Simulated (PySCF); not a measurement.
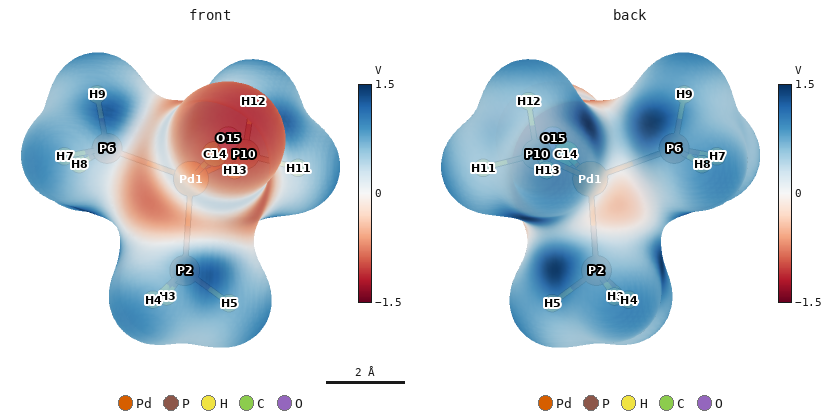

*CH₉OP₃Pd (Pd(PH3)3(CO)). The electrostatic potential painted on the density surface at 0.004 e/bohr³, seen from the front and from behind; red is negative and blue positive.*

Geometry: PBE0-D3(BJ)/def2-SVP; core potentials replace the inner electrons of Pd.

Computed with CAM-B3LYP/def2-SVPD, SCF density, gas phase, scalar-relativistic core potentials on the heavy atoms (PySCF 2.14.0).

```xyz
15

Pd   -0.3103   -0.4921   -0.2033
P    -0.2000   -0.3381    2.1632
H     0.4791    0.7118    2.8514
H     0.3872   -1.3791    2.9396
H    -1.3785   -0.2490    2.9603
P     1.9481   -0.4022   -0.9074
H     2.8276   -1.4970   -0.6651
H     2.8793    0.5887   -0.4736
H     2.2886   -0.2800   -2.2862
P    -1.2480    1.5812   -0.8797
H    -2.6028    1.9089   -0.5815
H    -1.3376    1.9440   -2.2550
H    -0.7337    2.8453   -0.4626
C    -1.2483   -2.0475   -0.8713
O    -1.7834   -2.9711   -1.2849
```

**Where is the surface potential most negative and most positive?**

The most negative region (about −1.1 V, or −25 kcal/mol for a unit charge) lies over O15, the most positive (about +1.5 V, or +35 kcal/mol for a unit charge) over P2, P6 and P10. O15 is a likely acceptor of a hydrogen bond.

**What dipole moment does the calculation give?**

Its dipole moment is 3.02 D.

The TDDFT CAM-B3LYP/def2-SVPD run behind this (15 atoms in its input) took 5.6 min of wall time on one thread of Arm Neoverse V1, with a peak memory of 1.4 GiB. The host was shared with other jobs, which can slow a run.
